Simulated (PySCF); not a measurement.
# BeF2 (SMILES [F][Be][F]): levels of theory compared

Wanted: a comparison of 3 runs (BCCD(T)/STO-3G, CISD/STO-3G, FCI/STO-3G) of BeF2. Input form: a Python script.

Program for the calculation: PySCF 2.14.0.

2 further runs of the same task are left out: 2 set aside as unsound or not needed.

## (1) The structure to begin with

BeF2 has 3 atoms, charge 0, and is taken as a singlet. SMILES: `[F][Be][F]`. The Be1–F2 distance was set to 2.054 Å, away from the relaxed value.

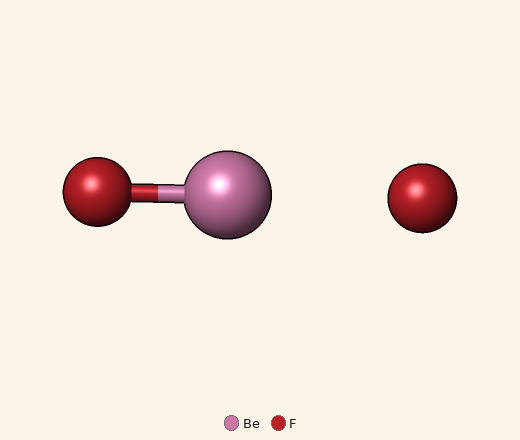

The structure, seen from a chosen angle (beryllium pink, fluorine red).

## (2) The energy at BCCD(T)/STO-3G (run 1)

calc.py

```python
from pyscf import gto, scf, cc
from pyscf.cc.bccd import bccd_kernel_

mol = gto.M(
    atom='''
Be   0.003210   0.007300  -0.684684
F   -0.015000  -0.019520   1.368760
F    0.023930   0.030090  -2.053004
''',
    spin=0,
    max_memory=1860,
    verbose=3,
    charge=0,
    basis='sto-3g',
)

myscf = scf.RHF(mol)
myscf.conv_tol = 1e-10
myscf.kernel()
if not myscf.converged:
    myscf = myscf.newton().run(myscf.mo_coeff, myscf.mo_occ)

mycc = cc.CCSD(myscf, frozen=2).run()
mycc = bccd_kernel_(mycc, diis=True)
e_t = mycc.ccsd_t()
e_tot = mycc.e_tot + e_t
print('E = %.10f Eh' % e_tot)
```

Started as:

```console
$ OMP_NUM_THREADS=1 python calc.py
```

Output:

```text
converged SCF energy = -210.49348583325
E(CCSD) = -210.6133875434759  E_corr = -0.1199017102260637
BCCD loop starts.

[... 25 lines left out ...]
CCSD converged
[... 27 lines left out ...]
CCSD converged
[... 22 lines left out ...]
CCSD converged
[... 3 lines left out ...]
******** <class 'pyscf.cc.ccsd.CCSD'> ********
CC2 = 0
CCSD nocc = 9, nmo = 13
frozen orbitals 2
max_cycle = 50
direct = 0
conv_tol = 1e-07
conv_tol_normt = 1e-05
diis_space = 6
diis_start_cycle = 0
diis_start_energy_diff = 1e+09
Init E_corr(CCSD) = -0.129603061819365
cycle = 1  E_corr(CCSD) = -0.129611518331035  dE = -8.45651167e-06  norm(t1,t2) = 0.000220292
cycle = 2  E_corr(CCSD) = -0.129605052133898  dE = 6.46619714e-06  norm(t1,t2) = 6.07371e-05
cycle = 3  E_corr(CCSD) = -0.129607331719371  dE = -2.27958547e-06  norm(t1,t2) = 4.28251e-05
cycle = 4  E_corr(CCSD) = -0.129608033500235  dE = -7.01780864e-07  norm(t1,t2) = 1.00089e-05
cycle = 5  E_corr(CCSD) = -0.12960781044985  dE = 2.23050384e-07  norm(t1,t2) = 2.73022e-06
cycle = 6  E_corr(CCSD) = -0.129607890934373  dE = -8.04845232e-08  norm(t1,t2) = 1.11389e-06
CCSD converged
E(CCSD) = -210.6097470971153  E_corr = -0.1296078909343734
BCC iter:    3  E:    -210.609747097115  dE:    1.987e-06  |t1|:    4.976e-06
CCSD(T) correction = -0.0144154354270778
E = -210.6241625325 Eh
```

Wall time 1.1 s (1 thread of Arm Neoverse V1, shared host); peak memory 0.1 GiB.

## (3) The energy at CISD/STO-3G (run 2)

calc.py

```python
from pyscf import gto, scf, ci

molecule = gto.M(
    atom=[
    ('Be', (0.003210, 0.007300, -0.684684)),
    ('F', (-0.015000, -0.019520, 1.368760)),
    ('F', (0.023930, 0.030090, -2.053004)),
],
    verbose=3,
    max_memory=1860,
    basis='sto-3g',
)

mf = scf.RHF(molecule)
mf.conv_tol = 1e-10
mf.kernel()
if not mf.converged:
    mf = mf.newton().run(mf.mo_coeff, mf.mo_occ)

cisd = ci.CISD(mf, frozen=2)
cisd.kernel()
e_tot = cisd.e_tot
print('E = %.10f Eh' % e_tot)
```

Started as:

```console
$ OMP_NUM_THREADS=1 python calc.py
```

Output:

```text
converged SCF energy = -210.49348583325
E(RCISD) = -210.609865186496  E_corr = -0.116379353246141
E = -210.6098651865 Eh
```

It took 0.7 s on 1 thread of Arm Neoverse V1, shared host; peak memory 0.1 GiB.

## (4) A single-point energy at FCI/STO-3G (run 3)

calc.py

```python
from pyscf import gto, mcscf
from pyscf import fci

molecule = gto.M(
    atom='''
Be     0.003210     0.007300    -0.684684
F     -0.015000    -0.019520     1.368760
F      0.023930     0.030090    -2.053004
''',
    basis='sto-3g',
    charge=0,
    max_memory=1860,
    verbose=4,
)

mf = molecule.RHF()
mf.conv_tol = 1e-10
mf.kernel()
if not mf.converged:
    mf = mf.newton().run(mf.mo_coeff, mf.mo_occ)

cas = mcscf.CASCI(mf, mf.mo_coeff.shape[-1] - 2, (molecule.nelec[0] - 2, molecule.nelec[1] - 2))  # full CI above the frozen core
cas.fcisolver = fci.direct_spin0.FCI(molecule)  # even spin states alone
cas.kernel()
print('<S^2> = %.4f' % cas.fcisolver.spin_square(cas.ci, cas.ncas, cas.nelecas)[0])
e_tot = cas.e_tot
print('E(%s) = %.9f' % ('FCI', e_tot))
```

Started as:

```console
$ OMP_NUM_THREADS=1 python calc.py
```

Output:

```text
PySCF version 2.14.0

[INPUT] num. atoms = 3
[INPUT] num. electrons = 22
[INPUT] charge = 0
[INPUT] spin (= nelec alpha-beta = 2S) = 0
[INPUT] symmetry False subgroup None
[INPUT] Mole.unit = angstrom
[INPUT] Symbol           X                Y                Z      unit          X                Y                Z       unit  Magmom
[INPUT]  1 Be     0.003210000000   0.007300000000  -0.684684000000 AA    0.006066020860   0.013795000709  -1.293865241872 Bohr   0.0
[INPUT]  2 F     -0.015000000000  -0.019520000000   1.368760000000 AA   -0.028345891868  -0.036887453952   2.586581530260 Bohr   0.0
[INPUT]  3 F      0.023930000000   0.030090000000  -2.053004000000 AA    0.045221146161   0.056861859088  -3.879615292637 Bohr   0.0

nuclear repulsion = 35.7196163776741
number of shells = 9
number of NR pGTOs = 45
number of NR cGTOs = 15
basis = sto-3g
ecp = {}

******** <class 'pyscf.scf.hf.RHF'> ********
method = RHF
initial guess = minao
damping factor = 0
level_shift factor = 0
DIIS = <class 'pyscf.scf.diis.CDIIS'>
diis_start_cycle = 1
diis_space = 8
diis_damp = 0
SCF conv_tol = 1e-10
SCF conv_tol_grad = None
SCF max_cycles = 50
direct_scf = True
direct_scf_tol = 1e-13
Set gradient conv threshold to 1e-05
Initial guess from minao.
init E= -210.071453771215
  HOMO = -0.55292644627856  LUMO = -0.101790091713743  gap/eV = 12.27605
cycle= 1 E= -210.316721737941  delta_E= -0.245  |g|= 0.506  |ddm|= 2.31
  HOMO = -0.131681970563023  LUMO = 0.191165543894848  gap/eV = 8.78513
cycle= 2 E= -210.452705301383  delta_E= -0.136  |g|= 0.29  |ddm|= 1.39
  HOMO = -0.339024449209319  LUMO = 0.205229502033499  gap/eV = 14.80990
cycle= 3 E= -210.491043604586  delta_E= -0.0383  |g|= 0.0449  |ddm|= 0.449
  HOMO = -0.339332449687619  LUMO = 0.224180365036362  gap/eV = 15.33396
cycle= 4 E= -210.493150549916  delta_E= -0.00211  |g|= 0.0166  |ddm|= 0.123
  HOMO = -0.343215336181257  LUMO = 0.222630299947481  gap/eV = 15.39744
cycle= 5 E= -210.493459535527  delta_E= -0.000309  |g|= 0.00515  |ddm|= 0.0494
  HOMO = -0.340140953801508  LUMO = 0.221460974859996  gap/eV = 15.28197
cycle= 6 E= -210.493485615404  delta_E= -2.61e-05  |g|= 0.000533  |ddm|= 0.0184
  HOMO = -0.341229825425393  LUMO = 0.221711715793777  gap/eV = 15.31842
cycle= 7 E= -210.493485810927  delta_E= -1.96e-07  |g|= 0.000161  |ddm|= 0.00117
  HOMO = -0.341181852538538  LUMO = 0.221706899378839  gap/eV = 15.31698
cycle= 8 E= -210.493485832132  delta_E= -2.12e-08  |g|= 3.09e-05  |ddm|= 0.000452
  HOMO = -0.341198136298203  LUMO = 0.221710146256692  gap/eV = 15.31751
cycle= 9 E= -210.493485833221  delta_E= -1.09e-09  |g|= 4.74e-06  |ddm|= 0.000123
  HOMO = -0.341197809300982  LUMO = 0.221711061107901  gap/eV = 15.31753
cycle= 10 E= -210.493485833244  delta_E= -2.28e-11  |g|= 2.15e-06  |ddm|= 1.35e-05
  HOMO = -0.341197872340887  LUMO = 0.22171086059641  gap/eV = 15.31753
Extra cycle  E= -210.49348583325  delta_E= -5.97e-12  |g|= 1.55e-06  |ddm|= 5.42e-06
converged SCF energy = -210.49348583325

******** <class 'pyscf.mcscf.casci.CASCI'> ********
CAS (9e+9e, 13o), ncore = 2, nvir = 0
natorb = False
canonicalization = True
sorting_mo_energy = False
******** <class 'pyscf.fci.direct_spin0.FCISolver'> ********
max. cycles = 100
conv_tol = 1e-10
davidson only = False
linear dependence = 1e-14
level shift = 0.001
max iter space = 12
nroots = 1
pspace_size = 400
spin = None
Density matrix diagonal elements [1.99993006 1.99583895 1.99809367 1.97973746 1.96467163 1.96467171
 1.98683413 1.98683451 1.81774014 0.18052028 0.04880463 0.04887145
 0.0274514 ]
CASCI converged
CASCI E = -210.626687164012  E(CI) = -86.9413004020235  S^2 = 0.0000000
<S^2> = 0.0000
E(FCI) = -210.626687164
```

Wall time 11 s (1 thread of Arm Neoverse V1, shared host); peak memory 0.23 GiB.

## (5) Overview of the runs

| run | level | energy (Eh) | correlation energy (mEh) | wall time |
| --- | --- | --- | --- | --- |
| 1 | BCCD(T)/STO-3G | -210.624163 | -130.7 | 1.1 s |
| 2 | CISD/STO-3G | -210.609865 | -116.4 | 0.7 s |
| 3 | FCI/STO-3G | -210.626687 | -133.2 | 11 s |

## (6) Outcome

| quantity | value |
| --- | --- |
| run 3: total energy | -210.62669 Eh |
| run 3: dipole moment (Hartree–Fock density) | 1.26 D |
| run 3: HOMO energy (Hartree–Fock orbitals) | -9.28 eV |
| run 3: LUMO energy (Hartree–Fock orbitals) | 6.03 eV |
| run 3: HOMO–LUMO gap (Hartree–Fock orbitals) | 15.32 eV |
| run 3: correlation energy (2 core orbitals frozen) | -133.2 mEh |

**Reading.** Against full CI in this basis: BCCD(T) +2.5 mEh; CISD +16.8 mEh. In runs 1, 2, 3 the basis is minimal, so the values are rough. All runs together took 12 s, the longest 11 s.
